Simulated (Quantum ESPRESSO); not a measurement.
# Bands of 1T-PtSe₂, 1 layer, rectangular cell along high-symmetry lines

1T-PtSe₂, 1 layer, rectangular cell, a = 3.745 Å and b = 6.487 Å in the plane. These bands were taken from a PBE calculation by Quantum ESPRESSO. Dots are the computed points. Zero is the top of the valence band.

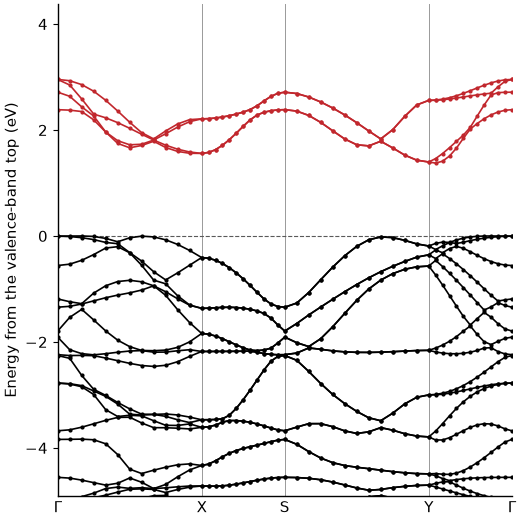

On the lines shown, the highest filled state is between Γ and X (about 17 % of the way from Γ), the lowest empty one between Y and Γ (about 8 % of the way from Y). That makes an indirect gap of 1.38 eV. Vertical transitions start at 1.52 eV, between Y and Γ (about 8 % of the way from Y). Another maximum, at Γ, lies only 3 meV lower. PBE as a rule gives too small a gap, so the measured one is probably larger. Spin–orbit coupling is left out.

Measured cost of this study's runs, whether or not they are used above (Quantum ESPRESSO's pw.x, PBE, PtSe2, 6 atoms, cutoff 40 Ry), all on 4 MPI ranks of Arm Neoverse V1, shared host:

| run | k-mesh | wall time |
| --- | --- | --- |
| SCF | 8×4×1 | 49 s |
| bands at fixed density | – | 2.4 min |

Each time is that of one step. Some steps read the files of earlier runs, which need not all be listed here.

[This study's Quantum ESPRESSO runs used version 7.5.]
